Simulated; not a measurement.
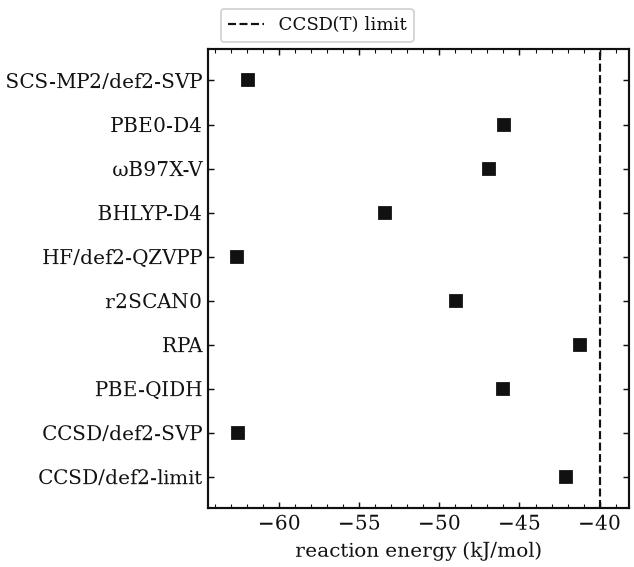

Electronic reaction energy of C₂HClF₄ (FC(Cl)C(F)(F)F) + SnH₄O ([OH][SnH3]) → CH₃F₃OSn (FC(F)(F)[O][SnH3]) + CH₂ClF (FCCl) (SMILES in brackets) at several levels (functionals in def2-TZVPP unless a basis is named), isolated molecules at PBE0-D4 triple-zeta geometries, minima by their frequencies, no zero-point or thermal terms. The line is frozen-core CCSD(T) at the basis limit (MP2 extrapolated from triple and quadruple zeta, plus CCSD(T) less MP2 in a smaller set). RPA and PBE-QIDH hold a correlation term that converges slowly with the basis, so part of the distance to the limit is basis error. No dispersion term is added to r2SCAN0 and PBE-QIDH. The distance of SCS-MP2/def2-SVP and CCSD/def2-SVP to the limit includes basis error. Core potentials past Kr.

Question: What range do the values span, the line included?

Answer: From −62.6 kJ/mol (HF/def2-QZVPP) to −40.0 kJ/mol (CCSD(T) limit).

Question: Give the values.

Answer:
```
           level  kJ/mol  less CCSD(T) limit
SCS-MP2/def2-SVP   −61.9               −22.0
         PBE0-D4   −46.0                −6.0
         ωB97X-V   −46.9                −7.0
        BHLYP-D4   −53.4               −13.4
   HF/def2-QZVPP   −62.6               −22.6
         r2SCAN0   −48.9                −9.0
             RPA   −41.2                −1.2
        PBE-QIDH   −46.0                −6.0
   CCSD/def2-SVP   −62.6               −22.6
 CCSD/def2-limit   −42.1                −2.1
   CCSD(T) limit   −40.0                 0.0
```

Note: outer-core shells are correlated without core-valence functions, which makes the correlated values less sure; spin-orbit coupling is left out, and with Sn it can shift these values.
